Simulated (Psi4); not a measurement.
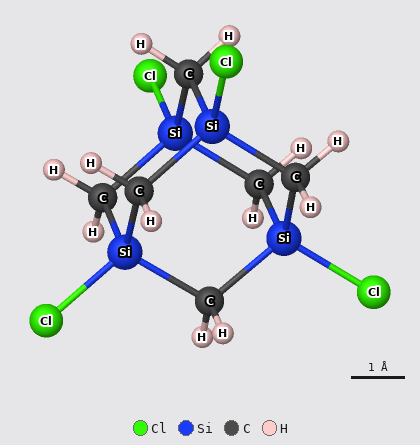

**Figure 1.** The structure as given in the input (ball-and-stick view, seen at a tilt). Bond lengths as drawn: Cl–Si 2.04 Å, C–H 1.09 Å and C–Si 1.90 Å.

## Run report: C₆H₁₂Cl₄Si₄, property calculation

C₆H₁₂Cl₄Si₄, SMILES Cl[Si@]12C[Si@]3(Cl)C[Si@](Cl)(C1)C[Si@](Cl)(C2)C3, computed with HF/aug-cc-pVDZ, UHF, ZORA (Psi4 1.11).

The run did not end well. The geometry comes from this level: GFN2-xTB (4 decimals).

**The input (c6h12cl4si4.py)**
```python
import psi4
from rdkit import Chem

psi4.set_memory('3300 MB')
psi4.set_num_threads(1)
psi4.set_output_file('psi4.out', False)

rd = Chem.SDMolSupplier('c6h12cl4si4.sdf', removeHs=False, sanitize=False)[0]
xyz = rd.GetConformer().GetPositions()
atoms = '\n'.join(f'{a.GetSymbol()} {x:.4f} {y:.4f} {z:.4f}' for a, (x, y, z) in zip(rd.GetAtoms(), xyz))
mol = psi4.geometry('0 1\n' + atoms + '')

psi4.set_options({
    'basis': 'aug-cc-pVDZ',
    'reference': 'uhf',
    'basis_guess': '3-21G',
    'damping_percentage': 60,
    'level_shift': 0.5,
    'maxiter': 50,
    'relativistic': 'zora',
})

e, wfn = psi4.energy('scf', return_wfn=True)
psi4.oeprop(wfn, 'WIBERG_LOWDIN_INDICES', 'DIPOLE', 'NO_OCCUPATIONS', 'MULLIKEN_CHARGES', 'LOWDIN_CHARGES')
print('E =', round(e, 9))
```

**File c6h12cl4si4.sdf**
```

     RDKit          3D

 26 28  0  0  0  0  0  0  0  0999 V2000
   -3.9583    0.1043    0.0093 Cl  0  0  0  0  0  0  0  0  0  0  0  0
   -1.9224    0.0504    0.0043 Si  0  0  2  0  0  4  0  0  0  0  0  0
   -1.2176    1.7200   -0.5740 C   0  0  0  0  0  0  0  0  0  0  0  0
    0.6845    1.6985   -0.5868 Si  0  0  2  0  0  4  0  0  0  0  0  0
    1.4092    3.4974   -1.2089 Cl  0  0  0  0  0  0  0  0  0  0  0  0
    1.2669    0.3120   -1.7517 C   0  0  0  0  0  0  0  0  0  0  0  0
    0.6023   -1.3811   -1.1947 Si  0  0  2  0  0  4  0  0  0  0  0  0
    1.2395   -2.8443   -2.4603 Cl  0  0  0  0  0  0  0  0  0  0  0  0
   -1.2986   -1.3089   -1.1712 C   0  0  0  0  0  0  0  0  0  0  0  0
    1.2181   -1.7201    0.5729 C   0  0  0  0  0  0  0  0  0  0  0  0
    0.6353   -0.3678    1.7774 Si  0  0  2  0  0  4  0  0  0  0  0  0
    1.3086   -0.7573    3.6597 Cl  0  0  0  0  0  0  0  0  0  0  0  0
   -1.2660   -0.3128    1.7525 C   0  0  0  0  0  0  0  0  0  0  0  0
    1.2974    1.3096    1.1715 C   0  0  0  0  0  0  0  0  0  0  0  0
   -1.5919    1.9549   -1.5688 H   0  0  0  0  0  0  0  0  0  0  0  0
   -1.5744    2.5176    0.0751 H   0  0  0  0  0  0  0  0  0  0  0  0
    0.9406    0.5216   -2.7688 H   0  0  0  0  0  0  0  0  0  0  0  0
    2.3547    0.2895   -1.7857 H   0  0  0  0  0  0  0  0  0  0  0  0
   -1.6748   -1.1298   -2.1769 H   0  0  0  0  0  0  0  0  0  0  0  0
   -1.7019   -2.2738   -0.8690 H   0  0  0  0  0  0  0  0  0  0  0  0
    2.3050   -1.7797    0.5814 H   0  0  0  0  0  0  0  0  0  0  0  0
    0.8630   -2.6927    0.9086 H   0  0  0  0  0  0  0  0  0  0  0  0
   -1.6239    0.4446    2.4475 H   0  0  0  0  0  0  0  0  0  0  0  0
   -1.6682   -1.2592    2.1095 H   0  0  0  0  0  0  0  0  0  0  0  0
    0.9869    2.0982    1.8546 H   0  0  0  0  0  0  0  0  0  0  0  0
    2.3857    1.3086    1.1924 H   0  0  0  0  0  0  0  0  0  0  0  0
  2  1  1  1
  3  2  1  0
  4  3  1  0
  4  5  1  6
  6  4  1  0
  7  6  1  0
  7  8  1  6
  9  7  1  0
  9  2  1  0
 10  7  1  0
 11 10  1  0
 11 12  1  1
 13 11  1  0
 13  2  1  0
 14 11  1  0
 14  4  1  0
 15  3  1  0
 16  3  1  0
 17  6  1  0
 18  6  1  0
 19  9  1  0
 20  9  1  0
 21 10  1  0
 22 10  1  0
 23 13  1  0
 24 13  1  0
 25 14  1  0
 26 14  1  0
M  END
$$$$
```

Hardware: 1 thread of Intel Xeon (Sapphire Rapids), 192 GiB of memory available, shared host.

Run as:
```bash
python c6h12cl4si4.py
```

**The program's output**
```
Psi4 1.11 release

Relativistic analytic gradients are not implemented yet, re-routing to finite differences.

  //>>>>>>>>>>>>>>>>>>>>>>>>>>>>>>>>>>>//
  //       Guess SCF, 3-21G Basis      //
  //<<<<<<<<<<<<<<<<<<<<<<<<<<<<<<<<<<<//

   => Loading Basis Set <=

    Name: 3-21G
    Role: ORBITAL
    Keyword: BASIS

         ---------------------------------------------------------
                           SCF Castup computation
         ---------------------------------------------------------
                                   SCF
                              UHF Reference
                        1 Threads,   3147 MiB Core
         ---------------------------------------------------------

  ==> Geometry <==

    Molecular point group: c1
    Full point group: C1

    Geometry (in Angstrom), charge = 0, multiplicity = 1:

       Center              X                  Y                   Z               Mass
    ------------   -----------------  -----------------  -----------------  -----------------
         CL          -3.958180445316     0.104297334381     0.009304463442    34.968852682000
         SI          -1.922280445316     0.050397334381     0.004304463442    27.976926534650
         C           -1.217480445316     1.719997334381    -0.573995536558    12.000000000000
         SI           0.684619554684     1.698497334381    -0.586795536558    27.976926534650
         CL           1.409319554684     3.497397334381    -1.208895536558    34.968852682000
         C            1.267019554684     0.311997334381    -1.751695536558    12.000000000000
         SI           0.602419554684    -1.381102665619    -1.194695536558    27.976926534650
         CL           1.239619554684    -2.844302665619    -2.460295536558    34.968852682000
         C           -1.298480445316    -1.308902665619    -1.171195536558    12.000000000000
         C            1.218219554684    -1.720102665619     0.572904463442    12.000000000000
         SI           0.635419554684    -0.367802665619     1.777404463442    27.976926534650
         CL           1.308719554684    -0.757302665619     3.659704463442    34.968852682000
         C           -1.265880445316    -0.312802665619     1.752504463442    12.000000000000
         C            1.297519554684     1.309597334381     1.171504463442    12.000000000000
         H           -1.591780445316     1.954897334381    -1.568795536558     1.007825032230
         H           -1.574280445316     2.517597334381     0.075104463442     1.007825032230
         H            0.940719554684     0.521597334381    -2.768795536558     1.007825032230
         H            2.354819554684     0.289497334381    -1.785695536558     1.007825032230
         H           -1.674680445316    -1.129802665619    -2.176895536558     1.007825032230
         H           -1.701780445316    -2.273802665619    -0.868995536558     1.007825032230
         H            2.305119554684    -1.779702665619     0.581404463442     1.007825032230
         H            0.863119554684    -2.692702665619     0.908604463442     1.007825032230
         H           -1.623780445316     0.444597334381     2.447504463442     1.007825032230
         H           -1.668080445316    -1.259202665619     2.109504463442     1.007825032230
         H            0.987019554684     2.098197334381     1.854604463442     1.007825032230
         H            2.385819554684     1.308597334381     1.192404463442     1.007825032230

  Running in c1 symmetry.

  Rotational constants: A =      0.00827  B =      0.00827  C =      0.00827 [cm^-1]
  Rotational constants: A =    247.97845  B =    247.96438  C =    247.95503 [MHz]
  Nuclear repulsion = 2029.819187823205993

  Charge       = 0
  Multiplicity = 1
  Electrons    = 172
  Nalpha       = 86
  Nbeta        = 86

  ==> Algorithm <==

  SCF Algorithm Type is DF.
  DIIS enabled.
  MOM disabled.
  Fractional occupation disabled.
  Guess Type is SAD.
  Energy threshold   = 1.00e-06
  Density threshold  = 1.00e-06
  Integral threshold = 1.00e-12

  ==> Primary Basis <==

  Basis Set: 3-21G
    Blend: 3-21G
    Number of shells: 110
    Number of basis functions: 182
    Number of Cartesian functions: 182
    Spherical Harmonics?: false
    Max angular momentum: 1

   => Loading Basis Set <=

    Name: (3-21G AUX)
    Role: JKFIT
    Keyword: DF_BASIS_SCF

  ==> Integral Setup <==

  DFHelper Memory: AOs need 0.464 GiB; user supplied 2.305 GiB.
  SCF_SUBTYPE=INCORE selected. In-core MEM_DF algorithm will be used.
  Using in-core AOs.

  ==> MemDFJK: Density-Fitted J/K Matrices <==

    J tasked:                   Yes
    K tasked:                   Yes
    wK tasked:                   No
    Memory [MiB]:              2360
    Algorithm:                 Core
    Schwarz Cutoff:           1E-12
    Mask sparsity (%):      15.0948
    Fitting Condition:        1E-10

   => Auxiliary Basis Set <=

  Basis Set: (3-21G AUX)
    Blend: DEF2-UNIVERSAL-JKFIT
    Number of shells: 526
    Number of basis functions: 2014
    Number of Cartesian functions: 2014
    Spherical Harmonics?: false
    Max angular momentum: 4

 OEINTS: Using relativistic (ZORA) kinetic integrals.

        ____  ____  ___  ___
       /_  / / __ \/ _ \/ _ |
        / /_/ /_/ / , _/ __ |
       /___/\____/_/|_/_/ |_|
      ========================

  ==> ZORA Details <==
    Total number of grid points: 5850532
    Total number of batches: 36135
    Using 1 thread(s)

  Minimum eigenvalue in the overlap matrix is 5.7032835361E-03.
  Reciprocal condition number of the overlap matrix is 1.0150014587E-03.
    Using symmetric orthogonalization.

  ==> Pre-Iterations <==

  SCF Guess: Superposition of Atomic Densities via on-the-fly atomic UHF (no occupation information).

   -------------------------
    Irrep   Nso     Nmo
   -------------------------
     A        182     182
   -------------------------
    Total     182     182
   -------------------------

  ==> Iterations <==

                           Total Energy        Delta E     RMS |[F,P]|

   @DF-UHF iter SAD: -3223.51209440920957   -3.22351e+03   0.00000e+00
   @DF-UHF iter   1: -3223.27709860370624    2.34996e-01   3.34638e-03 ADIIS/DIIS
   @DF-UHF iter   2: -3223.48236158230611   -2.05263e-01   1.21938e-03 ADIIS/DIIS/DAMP=60%
   @DF-UHF iter   3: -3222.37446633360832    1.10790e+00   5.70403e-04 ADIIS/DIIS/DAMP=60%
   @DF-UHF iter   4: -3223.27406668689491   -8.99600e-01   6.38945e-04 ADIIS/DIIS/DAMP=60%
   @DF-UHF iter   5: -3223.13687260946472    1.37194e-01   4.10640e-04 ADIIS/DIIS/DAMP=60%
   @DF-UHF iter   6: -3223.17767625174019   -4.08036e-02   2.40812e-04 ADIIS/DIIS/DAMP=60%
   @DF-UHF iter   7: -3223.35285446447233   -1.75178e-01   2.05457e-04 ADIIS/DIIS/DAMP=60%
   @DF-UHF iter   8: -3223.40063106702064   -4.77766e-02   1.64972e-04 ADIIS/DIIS/DAMP=60%
   @DF-UHF iter   9: -3223.41531018993601   -1.46791e-02   1.25797e-04 ADIIS/DIIS/DAMP=60%
[... 31 lines of further cycles ...]
   @DF-UHF iter  41: -3223.50677373610733    2.62100e-04   4.69266e-06 DIIS/DAMP=60%
   @DF-UHF iter  42: -3223.51326511189518   -6.49138e-03   4.56542e-06 DIIS/DAMP=60%
   @DF-UHF iter  43: -3223.51339209686057   -1.26985e-04   4.14959e-06 DIIS/DAMP=60%
   @DF-UHF iter  44: -3223.51410074434716   -7.08647e-04   8.61991e-06 DIIS/DAMP=60%
   @DF-UHF iter  45: -3223.51101950737575    3.08124e-03   1.53653e-05 DIIS/DAMP=60%
   @DF-UHF iter  46: -3223.51268059611903   -1.66109e-03   1.81738e-05 DIIS/DAMP=60%
   @DF-UHF iter  47: -3223.51047754662977    2.20305e-03   2.12912e-05 DIIS/DAMP=60%
   @DF-UHF iter  48: -3223.51124427844888   -7.66732e-04   2.34060e-05 DIIS/DAMP=60%
   @DF-UHF iter  49: -3223.51209504702729   -8.50769e-04   2.62631e-05 DIIS/DAMP=60%
   @DF-UHF iter  50: -3223.50861348668514    3.48156e-03   2.90092e-05 DIIS/DAMP=60%

PsiException: Could not converge SCF iterations in 50 iterations.

  Failed to converge.
```

**Standard output**
```
psi4.driver.p4util.exceptions.SCFConvergenceError: Could not converge SCF iterations in 50 iterations.
```

**Outcome**

- outcome: not converged
- wall time: 4 min
- peak memory: 1.6 GiB

**Diagnosis**

Settings chosen away from the usual ones: basis_guess set to 3-21G; damping_percentage set to 60; level_shift set to 0.5. The run did not converge: “psi4.driver.p4util.exceptions.SCFConvergenceError: Could not converge SCF iterations in 50 iterations.” Its last values are not results.
